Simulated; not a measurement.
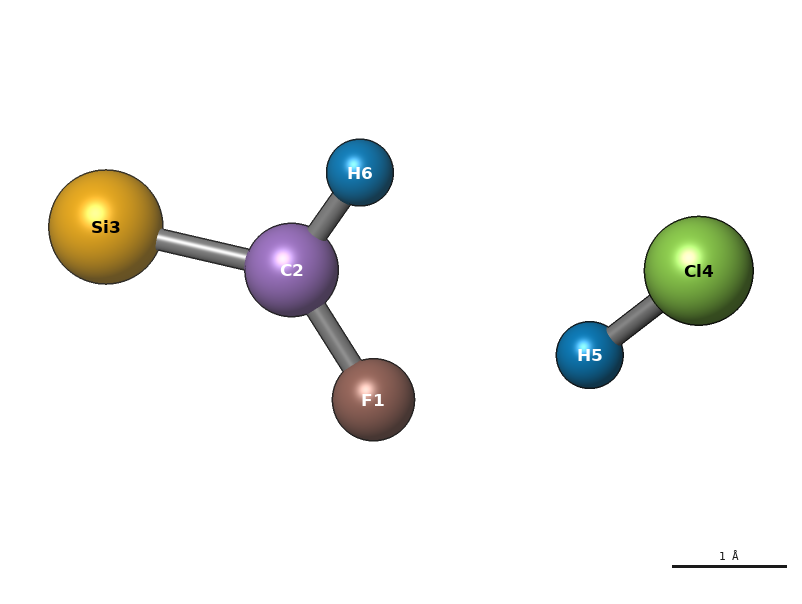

Computed geometry: PBE0-D4/def2-TZVP optimisation. No frequency run is at hand to confirm it as a minimum.

Find the hydrogen bonds (donors O, N, F, S or Cl) and give their geometry.

| D–H···A | D–H (Å) | H···A (Å) | angle (°) | kind |
| --- | --- | --- | --- | --- |
| Cl4–H5···F1 | 1.28 | 2.05 | 155 | intermolecular |

Timing: the PBE0-D4/def2-TZVP run behind this (6 atoms in its input) took 49 s of wall time on 2 threads of Arm Neoverse V1. The host was shared, so the time is rough. The program was a development build.
